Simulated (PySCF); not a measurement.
# C5H11N: runs on many settings

Aim: see how C5H11N (`C=CC[C@H](C)N`) answers to the choice of functional, basis, grid and SCF options, and what happens with inputs that are wrong on purpose.

The runs use PySCF 2.14.0, with density-fitted response routines of our own; the level of theory stands in each step. All values are computed, except where a source is named. Atoms are numbered from 0 throughout.

## Step 1: Starting geometry

17 atoms, charge 0, multiplicity 1; geometry from: GFN2-xTB.

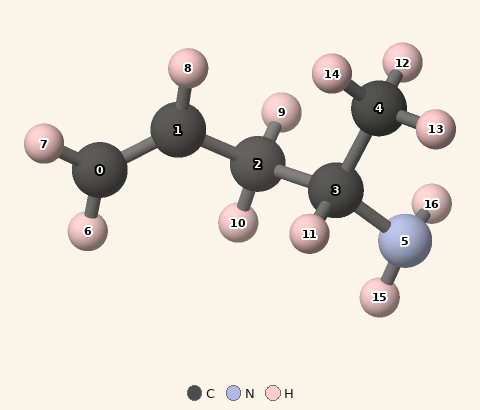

The starting geometry (carbon dark grey, nitrogen light blue, hydrogen pink), atoms numbered; sticks join atoms by distance.

## Step 2: Indirect couplings: PBE0/aug-pcSseg-1

The job: settings as JSON, then the geometry in Å.

```
{"job": {"kind": "j", "xc": "PBE0", "basis": "aug-pcSseg-1"}, "charge": 0, "multiplicity": 1}
C      2.511096     0.340130    -0.880271
C      1.495829     0.608617    -0.080354
C      0.570653    -0.421866     0.477271
C     -0.882818    -0.260004    -0.033294
C     -1.549103     0.980420     0.553759
N     -1.716366    -1.411111     0.271487
H      2.747433    -0.669205    -1.176675
H      3.152968     1.111788    -1.270341
H      1.286643     1.631507     0.202449
H      0.563286    -0.354765     1.570215
H      0.929981    -1.416539     0.197220
H     -0.857644    -0.170622    -1.126511
H     -1.538360     0.936978     1.641240
H     -2.582318     1.024657     0.221391
H     -1.039800     1.884051     0.233090
H     -1.329290    -2.254108    -0.138151
H     -1.769189    -1.547898     1.275949
```

Level: PBE0/aug-pcSseg-1 indirect spin-spin coupling, non-relativistic, gas phase.

Started as:

```
$ OMP_NUM_THREADS=1 python probes_run.py task.json out
```

The driver reads the jobs from task.json and runs them one after another.

The program printed:

```text
coarse grid: 13312 points
cycle   1  E = -251.4569080610  dE =  5.152e-01  |g| = 4.768e-01  |ddm| = 8.999e+00
cycle   2  E = -251.4438867590  dE =  1.302e-02  |g| = 5.472e-01  |ddm| = 4.132e+00
cycle   3  E = -251.5163069427  dE = -7.242e-02  |g| = 5.161e-02  |ddm| = 1.882e+00
cycle   4  E = -251.5167204308  dE = -4.135e-04  |g| = 2.624e-02  |ddm| = 1.690e-01
cycle   5  E = -251.5168759934  dE = -1.556e-04  |g| = 3.255e-03  |ddm| = 1.015e-01
cycle   6  E = -251.5168783891  dE = -2.396e-06  |g| = 4.785e-04  |ddm| = 2.078e-02
final grid: 126128 points
cycle   7  E = -251.5518462755  dE = -5.509e-05  |g| = 8.900e-03  |ddm| = 3.690e-01
cycle   8  E = -251.5518399659  dE =  6.310e-06  |g| = 1.032e-02  |ddm| = 7.805e-02
cycle   9  E = -251.5518667294  dE = -2.676e-05  |g| = 9.407e-04  |ddm| = 3.249e-02
cycle  10  E = -251.5518669226  dE = -1.931e-07  |g| = 3.310e-04  |ddm| = 3.329e-03
cycle  11  E = -251.5518669484  dE = -2.584e-08  |g| = 1.043e-04  |ddm| = 1.645e-03
cycle  12  E = -251.5518669508  dE = -2.403e-09  |g| = 3.232e-05  |ddm| = 4.845e-04
cycle  13  E = -251.5518669511  dE = -2.509e-10  |g| = 5.034e-06  |ddm| = 1.088e-04
converged SCF energy = -251.5518669511

Indirect spin-spin couplings (Hz)
  i      j    bonds     total        FC       PSO       DSO        SD
  0 C    1 C    1    107.163   116.492    -9.476     0.147         -
  0 C    2 C    2     -2.979    -2.606    -0.334    -0.040         -
  0 C    3 C    3      5.603     5.504     0.130    -0.031         -
  0 C    4 C    4     -0.258    -0.249     0.041    -0.049         -
  0 C    6 H    1    159.466   158.285     0.572     0.609         -
  0 C    7 H    1    168.409   167.230     0.613     0.565         -
  0 C    8 H    2     -4.374    -2.603    -1.237    -0.535         -
  0 C    9 H    3      7.882     8.040     0.237    -0.396         -
  0 C   10 H    3      5.255     5.600    -0.389     0.044         -
  0 C   11 H    4     -0.432    -0.429    -0.019     0.016         -
  1 C    2 C    1     60.681    61.971    -1.515     0.225         -
  1 C    3 C    2     -4.068    -3.949    -0.170     0.051         -
  1 C    4 C    3      0.589     0.609    -0.041     0.021         -
  1 C    5 N    3     -0.224    -0.258     0.003     0.025     0.006
  1 C    6 H    2     -6.458    -4.516    -1.425    -0.516         -
  1 C    7 H    2     -6.929    -5.087    -1.297    -0.544         -
  1 C    8 H    1    162.419   161.309     0.233     0.877         -
  1 C    9 H    2     -9.458    -9.343    -0.043    -0.072         -
  1 C   10 H    2     -5.100    -4.701    -0.301    -0.098         -
  1 C   11 H    3      1.398     1.293    -0.085     0.190         -
  1 C   12 H    4     -0.264    -0.218     0.004    -0.050         -
  1 C   13 H    4      0.304     0.333     0.221    -0.250         -
  1 C   14 H    4      0.398     0.368    -0.271     0.300         -
  1 C   15 H    4     -0.317    -0.272     0.145    -0.190         -
  1 C   16 H    4     -0.354    -0.301     0.195    -0.248         -
  2 C    3 C    1     51.843    52.172    -0.588     0.259         -
  2 C    4 C    2      0.031     0.224    -0.211     0.019         -
  2 C    5 N    2      0.991     0.554     0.380    -0.000     0.057
  2 C    6 H    3      6.058     6.199    -0.163     0.022         -
  2 C    7 H    3     10.377    10.521     0.323    -0.467         -
  2 C    8 H    2      2.118     2.320    -0.009    -0.192         -
  2 C    9 H    1    150.664   148.728     0.971     0.965         -
  2 C   10 H    1    144.931   143.080     0.877     0.974         -
  2 C   11 H    2     -0.799    -0.720    -0.066    -0.013         -
  2 C   12 H    3      3.181     3.190    -0.090     0.081         -
  2 C   13 H    3      6.805     6.898     0.320    -0.413         -
  2 C   14 H    3      0.203     0.253    -0.074     0.025         -
  2 C   15 H    3      0.705     0.698    -0.027     0.034         -
  2 C   16 H    3      1.198     1.241    -0.079     0.036         -
  3 C    4 C    1     55.519    55.932    -0.637     0.225         -
  3 C    5 N    1    -11.793   -11.300     0.238    -0.089    -0.642
  3 C    6 H    4     -2.019    -2.006     0.060    -0.073         -
  3 C    7 H    4     -1.936    -1.929     0.215    -0.222         -
  3 C    8 H    3      1.869     1.863    -0.047     0.053         -
  3 C    9 H    2     -5.901    -5.929     0.002     0.026         -
  3 C   10 H    2     -4.434    -4.411    -0.047     0.024         -
  3 C   11 H    1    159.241   157.804     0.290     1.147         -
  3 C   12 H    2     -4.621    -4.617     0.054    -0.059         -
  3 C   13 H    2     -4.656    -4.629     0.038    -0.065         -
  3 C   14 H    2     -2.737    -2.707     0.023    -0.053         -
  3 C   15 H    2     -2.406    -2.363     0.263    -0.305         -
  3 C   16 H    2     -2.418    -2.474     0.334    -0.278         -
  4 C    5 N    2     -2.930    -3.085     0.127    -0.002     0.030
  4 C    6 H    5      0.248     0.280     0.186    -0.218         -
  4 C    7 H    5      0.176     0.203     0.148    -0.175         -
  4 C    9 H    3      3.235     3.209    -0.064     0.090         -
  4 C   10 H    3      5.124     5.224     0.331    -0.430         -
  4 C   11 H    2     -4.343    -4.271     0.046    -0.119         -
  4 C   12 H    1    142.385   140.344     1.307     0.734         -
  4 C   13 H    1    146.535   144.690     1.155     0.690         -
  4 C   14 H    1    139.684   137.671     1.298     0.715         -
  4 C   15 H    3      8.668     8.791     0.489    -0.612         -
  4 C   16 H    3      1.232     1.252    -0.008    -0.012         -
  5 N    9 H    3     -0.114    -0.176    -0.002     0.035     0.029
  5 N   10 H    3     -0.393    -0.464     0.033    -0.016     0.054
  5 N   11 H    2     -1.485    -1.437    -0.098     0.051    -0.001
  5 N   12 H    3     -1.154    -1.119    -0.071     0.017     0.019
  5 N   13 H    3     -1.302    -1.317     0.028    -0.032     0.019
  5 N   14 H    3     -6.924    -6.978    -0.129     0.194    -0.010
  5 N   15 H    1    -68.616   -65.262    -2.781    -0.276    -0.297
  5 N   16 H    1    -68.996   -65.594    -2.812    -0.289    -0.300
  6 H    7 H    2     -3.020    -2.887     3.414    -3.547         -
  6 H    8 H    3     14.311    15.170     2.452    -3.311         -
  6 H    9 H    4     -2.548    -2.356     0.993    -1.185         -
  6 H   10 H    4     -0.273    -0.453    -1.529     1.709         -
  7 H    8 H    3      8.867     9.268     0.262    -0.664         -
  7 H    9 H    4     -2.260    -2.022     1.389    -1.627         -
  7 H   10 H    4     -0.326    -0.021     1.348    -1.652         -
  7 H   15 H    6     -0.152    -0.042     0.678    -0.787         -
  8 H    9 H    3      3.577     3.618     0.317    -0.359         -
  8 H   10 H    3      8.698     9.137     2.356    -2.795         -
  8 H   11 H    4     -0.209    -0.167     0.211    -0.253         -
  8 H   14 H    5      0.173    -0.166    -2.250     2.589         -
  9 H   10 H    2    -12.637   -12.642     1.914    -1.908         -
  9 H   11 H    3      7.490     7.865     2.276    -2.651         -
  9 H   13 H    4     -0.186    -0.005     1.313    -1.494         -
  9 H   14 H    4     -0.260    -0.180     0.271    -0.352         -
  9 H   15 H    4     -0.305    -0.147     0.782    -0.939         -
 10 H   11 H    3      1.648     1.709     0.308    -0.368         -
 10 H   12 H    4     -0.292    -0.106     1.191    -1.377         -
 10 H   13 H    4      1.570     1.793     1.556    -1.780         -
 10 H   14 H    4     -0.357    -0.120     1.436    -1.674         -
 10 H   16 H    4     -0.298    -0.211     0.164    -0.251         -
 11 H   12 H    3      9.297     9.682     2.384    -2.769         -
 11 H   13 H    3      1.985     2.066     0.280    -0.361         -
 11 H   14 H    3      2.743     2.782     0.090    -0.129         -
 11 H   15 H    3      1.933     2.004     0.358    -0.429         -
 11 H   16 H    3     11.747    12.159     3.198    -3.611         -
 12 H   13 H    2    -13.462   -13.380     2.403    -2.485         -
 12 H   14 H    2    -13.508   -13.443     2.400    -2.465         -
 12 H   15 H    4     -0.442    -0.200     1.873    -2.115         -
 13 H   14 H    2    -13.842   -13.736     2.464    -2.569         -
 13 H   16 H    4     -0.282    -0.164     0.434    -0.552         -
 14 H   15 H    4      2.855     3.109     1.920    -2.174         -
 14 H   16 H    4     -0.544    -0.297     1.582    -1.828         -
 15 H   16 H    2     -9.393    -9.877     4.800    -4.316         -
```

Run time: 86 s. Hardware: 1 thread of Arm Neoverse N1, shared host; peak memory 1 GiB.

The basis is not made for couplings: without tight functions at the nuclei these values are rough.

A choice of the couplings up to four bonds, sorted by the number of bonds, with means over like pairs; isotopes 13C, 1H, 15N:

```
   pair  bonds  J (Hz)  Fermi contact (Hz)  dihedral (°)
  C0–H7      1   168.4               167.2             –
  C1–H8      1   162.4               161.3             –
  C0–H6      1   159.5               158.3             –
 C3–H11      1   159.2               157.8             –
  C2–H9      1   150.7               148.7             –
 C2–H10      1   144.9               143.1             –
 C4–H12      1   142.9               140.9             –
  C0–C1      1   107.2               116.5             –
 N5–H15      1   -68.8               -65.4             –
H12–H13      2   -13.6               -13.5             –
 H9–H10      2   -12.6               -12.6             –
  C1–H9      2    -9.5                -9.3             –
H15–H16      2    -9.4                -9.9             –
  C1–H7      2    -6.9                -5.1             –
  C1–H6      2    -6.5                -4.5             –
  C3–H9      2    -5.9                -5.9             –
 C1–H10      2    -5.1                -4.7             –
 C3–H10      2    -4.4                -4.4             –
  H6–H8      3    14.3                15.2           180
  C2–H7      3    10.4                10.5           179
  H7–H8      3     8.9                 9.3             0
 H8–H10      3     8.7                 9.1          -175
  C0–H9      3     7.9                 8.0           124
 H9–H11      3     7.5                 7.9           171
H11–H15      3     6.8                 7.1             –
  C2–H6      3     6.1                 6.2            -1
  C0–C3      3     5.6                 5.5          -115
  H6–H9      4    -2.5                -2.4             –
  H7–H9      4    -2.3                -2.0             –
  C3–H6      4    -2.0                -2.0             –
  C3–H7      4    -1.9                -1.9             –
```

The spin-dipole term was solved for some atoms only; pairs without it lack that part.

Quadrupole couplings from the field gradients of the same density:

| atom | isotope | eQq/h (MHz) | η |
| --- | --- | --- | --- |
| N5 | 14N | -5.172 | 0.11 |

## Step 3: Shielding tensors: PW91/6-31G*

Settings changed since step 2:

```diff
@@ -1,2 +1,2 @@
-{"job": {"kind": "j", "xc": "PBE0", "basis": "aug-pcSseg-1"}, "charge": 0, "multiplicity": 1}
+{"job": {"kind": "nmr", "xc": "PW91", "basis": "6-31G*", "pop": false, "scf": {"conv": 1e-11, "aux": "def2-qzvpp-jkfit"}}, "charge": 0, "multiplicity": 1}
 C      2.511096     0.340130    -0.880271
```

Level: GIAO PW91/6-31G* NMR shielding, non-relativistic, gas phase.

The program printed:

```text
final grid: 126128 points
cycle   1  E = -251.6172195372  dE =  3.834e-01  |g| = 6.794e-01  |ddm| = 3.569e+00
cycle   2  E = -251.4902743849  dE =  1.269e-01  |g| = 9.768e-01  |ddm| = 1.950e+00
cycle   3  E = -251.7410464671  dE = -2.508e-01  |g| = 8.220e-02  |ddm| = 1.208e+00
cycle   4  E = -251.7422679364  dE = -1.221e-03  |g| = 3.910e-02  |ddm| = 1.225e-01
cycle   5  E = -251.7426182445  dE = -3.503e-04  |g| = 1.357e-02  |ddm| = 4.879e-02
cycle   6  E = -251.7426568955  dE = -3.865e-05  |g| = 6.878e-03  |ddm| = 1.755e-02
cycle   7  E = -251.7426693408  dE = -1.245e-05  |g| = 7.768e-04  |ddm| = 7.332e-03
cycle   8  E = -251.7426694811  dE = -1.404e-07  |g| = 2.270e-04  |ddm| = 1.043e-03
cycle   9  E = -251.7426694942  dE = -1.304e-08  |g| = 4.051e-05  |ddm| = 2.461e-04
cycle  10  E = -251.7426694945  dE = -3.434e-10  |g| = 1.662e-05  |ddm| = 5.483e-05
cycle  11  E = -251.7426694946  dE = -5.821e-11  |g| = 6.499e-06  |ddm| = 2.222e-05
cycle  12  E = -251.7426694946  dE = -1.160e-11  |g| = 5.766e-07  |ddm| = 7.371e-06
cycle  13  E = -251.7426694946  dE = -8.527e-13  |g| = 1.386e-07  |ddm| = 7.803e-07
converged SCF energy = -251.7426694946

GIAO shielding tensors (ppm)
atom      isotropic    diamagn.    paramagn.     s11        s22        s33       span
  0 C       84.083     256.654    -172.571     -6.172     97.321    161.100    167.272
  1 C       64.018     252.191    -188.173    -39.172     66.072    165.153    204.325
  2 C      137.296     249.000    -111.704    115.098    136.541    160.249     45.151
  3 C      139.536     240.318    -100.782    120.331    140.450    157.828     37.497
  4 C      169.441     248.983     -79.542    155.283    162.491    190.549     35.265
  5 N      205.861     316.228    -110.367    176.932    203.256    237.395     60.462
  6 H       27.290      32.427      -5.137     24.432     26.465     30.973      6.541
  7 H       27.408      29.612      -2.204     24.980     26.274     30.971      5.991
  8 H       26.192      31.135      -4.943     23.559     24.827     30.191      6.631
  9 H       30.162      31.848      -1.686     28.663     29.759     32.064      3.401
 10 H       30.063      33.382      -3.318     26.728     30.184     33.277      6.549
 11 H       29.308      30.896      -1.588     26.649     28.647     32.630      5.981
 12 H       31.801      31.285       0.515     29.143     30.152     36.107      6.963
 13 H       30.818      29.748       1.070     27.143     28.565     36.746      9.604
 14 H       30.849      31.095      -0.247     26.414     29.956     36.176      9.762
 15 H       31.705      30.990       0.715     25.421     29.336     40.356     14.936
 16 H       32.168      31.120       1.048     27.069     30.715     38.720     11.651
```

Wall time 30 s (1 thread of Arm Neoverse N1, shared host); peak memory 0.57 GiB.

The references, computed at this level on geometries of the same kind, shield at (ppm): 1H TMS 32.32, 13C TMS 191.7, 15N NH3 258.0. Their shielding less the atom's gives the shift. The references are single molecules in the gas phase, so shifts against H2O, NH3, PH3, H3PO4 or CFCl3 are not on the usual liquid scales and can be off by tens of ppm. Atoms listed in one row are averaged.

| atoms | environment | σ (ppm) | δ (ppm) |
| --- | --- | --- | --- |
| C1 | alkene CH | 64.0 | 127.7 |
| C0 | terminal =CH2 carbon | 84.1 | 107.6 |
| C2 | allylic sp3 CH2 | 137.3 | 54.4 |
| C3 | sp3 CH bonded to N | 139.5 | 52.1 |
| C4 | methyl carbon | 169.4 | 22.2 |
| H8 | hydrogen on an alkene CH | 26.19 | 6.13 |
| H6 | hydrogen on a terminal =CH2 carbon | 27.29 | 5.03 |
| H7 | hydrogen on a terminal =CH2 carbon | 27.41 | 4.91 |
| H11 | hydrogen on an sp3 CH bonded to N | 29.31 | 3.01 |
| H10 | hydrogen on an allylic sp3 CH2 | 30.06 | 2.25 |
| H9 | hydrogen on an allylic sp3 CH2 | 30.16 | 2.16 |
| H12, H13, H14 | hydrogen on a methyl carbon | 31.16 | 1.16 |
| H15, H16 | hydrogen on an amine nitrogen | 31.94 | 0.38 |
| N5 | amine nitrogen | 205.9 | 52.1 |

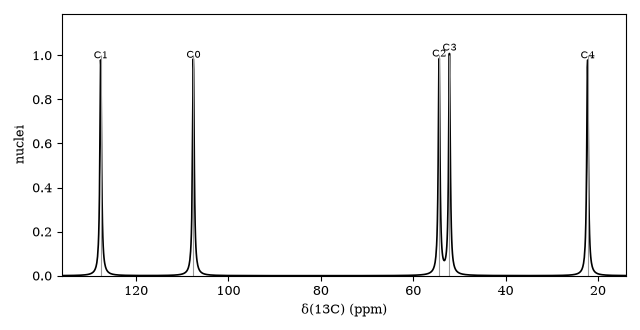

13C lines at the computed shifts, without couplings. Lines are broadened to a width of 0.42 ppm (Lorentzian).

Orbitals, density, ELF and potential are computed afterwards from the orbital file.

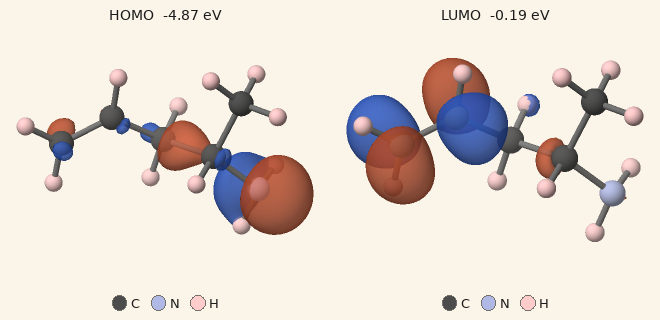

PW91/6-31G* orbitals near the gap, drawn at the value that encloses 70 % of each; the two colours are the two signs.

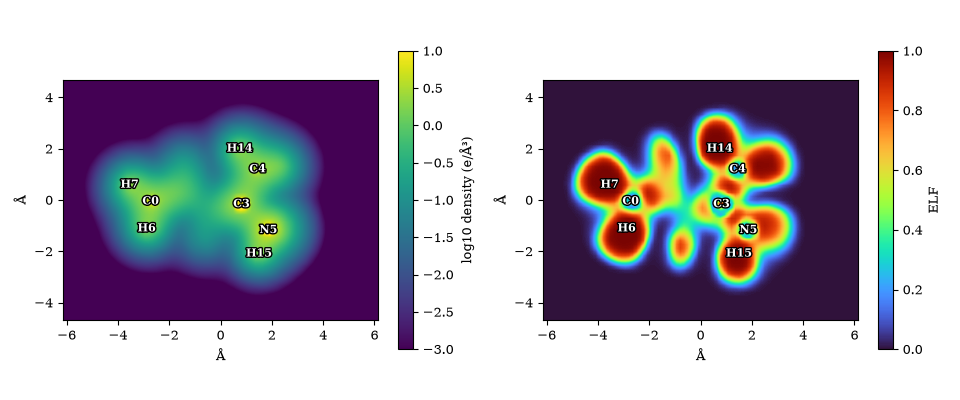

Density (left) and ELF (right) in a plane through or near 8 of the atoms.

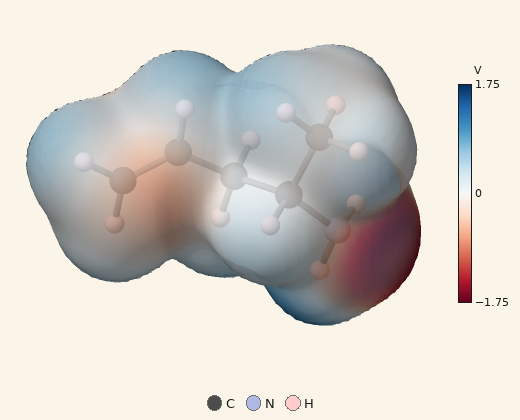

The potential that a unit positive charge feels on the 0.002 e/bohr³ surface, from -1.75 V near N5 to 1.29 V near H15.

## Step 4: NMR shieldings: PBE0/pcSseg-0

Settings changed since step 3:

```diff
@@ -1,2 +1,2 @@
-{"job": {"kind": "nmr", "xc": "PW91", "basis": "6-31G*", "pop": false, "scf": {"conv": 1e-11, "aux": "def2-qzvpp-jkfit"}}, "charge": 0, "multiplicity": 1}
+{"job": {"kind": "nmr", "xc": "PBE0", "basis": "pcSseg-0", "pop": false}, "charge": 0, "multiplicity": 1}
 C      2.511096     0.340130    -0.880271
```

With the program's defaults for keys left out, this is: GIAO PBE0/pcSseg-0 NMR shielding, non-relativistic, gas phase.

The program printed:

```text
coarse grid: 13312 points
cycle   1  E = -250.9842614031  dE =  4.719e-01  |g| = 3.641e-01  |ddm| = 3.835e+00
cycle   2  E = -250.9864705030  dE = -2.209e-03  |g| = 3.754e-01  |ddm| = 9.053e-01
cycle   3  E = -251.0188938150  dE = -3.242e-02  |g| = 3.385e-02  |ddm| = 4.494e-01
cycle   4  E = -251.0190323329  dE = -1.385e-04  |g| = 2.268e-02  |ddm| = 7.761e-02
cycle   5  E = -251.0191538115  dE = -1.215e-04  |g| = 4.918e-03  |ddm| = 3.384e-02
cycle   6  E = -251.0191597254  dE = -5.914e-06  |g| = 1.496e-03  |ddm| = 6.831e-03
final grid: 126128 points
cycle   7  E = -250.9925711173  dE = -2.923e-05  |g| = 6.578e-03  |ddm| = 2.943e-02
cycle   8  E = -250.9925668279  dE =  4.289e-06  |g| = 7.751e-03  |ddm| = 1.661e-02
cycle   9  E = -250.9925815791  dE = -1.475e-05  |g| = 1.330e-03  |ddm| = 9.397e-03
cycle  10  E = -250.9925820413  dE = -4.622e-07  |g| = 1.103e-04  |ddm| = 1.394e-03
cycle  11  E = -250.9925820433  dE = -2.045e-09  |g| = 7.104e-05  |ddm| = 3.016e-04
cycle  12  E = -250.9925820445  dE = -1.167e-09  |g| = 9.717e-06  |ddm| = 1.081e-04
cycle  13  E = -250.9925820445  dE = -2.291e-11  |g| = 3.924e-06  |ddm| = 2.688e-05
converged SCF energy = -250.9925820445

GIAO shielding tensors (ppm)
atom      isotropic    diamagn.    paramagn.     s11        s22        s33       span
  0 C       66.772     256.216    -189.444    -47.354     83.740    163.931    211.286
  1 C       48.799     259.595    -210.795    -78.323     52.501    172.220    250.543
  2 C      138.470     247.027    -108.557    112.633    137.214    165.564     52.931
  3 C      141.731     242.336    -100.605    118.765    142.079    164.349     45.584
  4 C      170.013     246.648     -76.635    154.532    161.060    194.446     39.914
  5 N      212.393     318.986    -106.592    178.013    211.475    247.693     69.680
  6 H       27.678      31.185      -3.507     24.566     27.013     31.456      6.889
  7 H       27.880      28.782      -0.902     25.066     27.098     31.475      6.409
  8 H       27.256      31.034      -3.777     24.639     25.886     31.244      6.605
  9 H       31.241      32.608      -1.368     28.908     30.753     34.060      5.152
 10 H       31.279      34.076      -2.797     27.332     31.510     34.995      7.663
 11 H       30.501      31.255      -0.754     27.217     29.861     34.424      7.207
 12 H       32.447      30.845       1.601     29.544     30.376     37.420      7.876
 13 H       31.382      30.207       1.175     27.199     28.697     38.250     11.051
 14 H       31.727      29.787       1.940     26.660     30.783     37.738     11.078
 15 H       33.024      32.285       0.739     26.259     29.992     42.821     16.561
 16 H       33.481      32.929       0.552     27.818     31.710     40.915     13.097
```

Run time: 8.6 s. Hardware: 1 thread of Arm Neoverse N1, shared host; peak memory 0.51 GiB.

This run: δ C1 147.0, C0 129.1, C2 57.4, C3 54.1, H8 6.04, H6 5.61 ppm.

[end of part 1 of 2]
